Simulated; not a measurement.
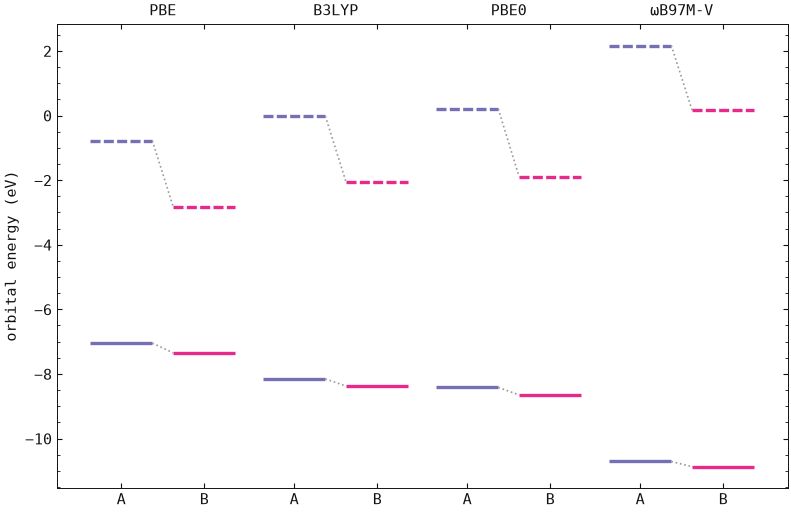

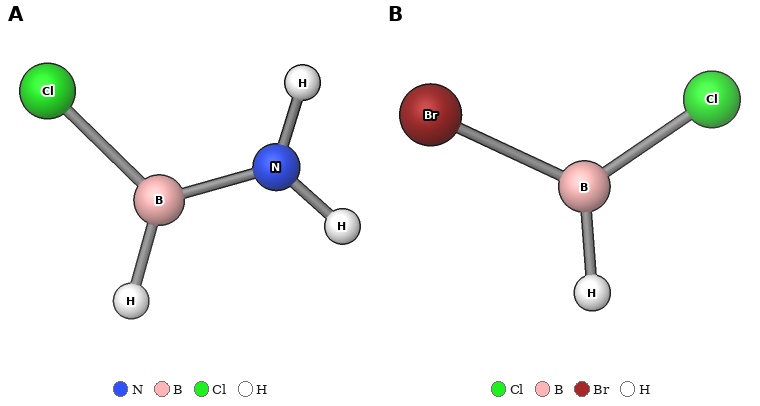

One change: A, BNH₃Cl (SMILES NBCl), becomes B, BHBrCl (SMILES ClBBr). NH₂ on B is replaced by Br. HOMO (solid) and LUMO (dashed) computed in def2-TZVPP at PBE0-D4/def2-TZVP geometries, both minima by their frequencies, gas phase. Empty levels above zero depend strongly on the basis.

Question: What does the change do to HOMO and LUMO?

Answer: PBE: the HOMO falls by 0.30 eV, the LUMO falls by 2.04 eV, and the separation goes from 6.27 to 4.53 eV. B3LYP: the HOMO falls by 0.22 eV, the LUMO falls by 2.05 eV, and the separation goes from 8.14 to 6.31 eV. PBE0: the HOMO falls by 0.23 eV, the LUMO falls by 2.10 eV, and the separation goes from 8.62 to 6.76 eV. ωB97M-V: the HOMO falls by 0.16 eV, the LUMO falls by 2.00 eV, and the separation goes from 12.88 to 11.04 eV.

Question: Do the functionals agree on the effect?

Answer: They agree on the direction for both levels; the HOMO shift lies between −0.30 and −0.16 eV and the LUMO shift between −2.10 and −2.00 eV, while the separations themselves differ by up to 6.6 eV between functionals.
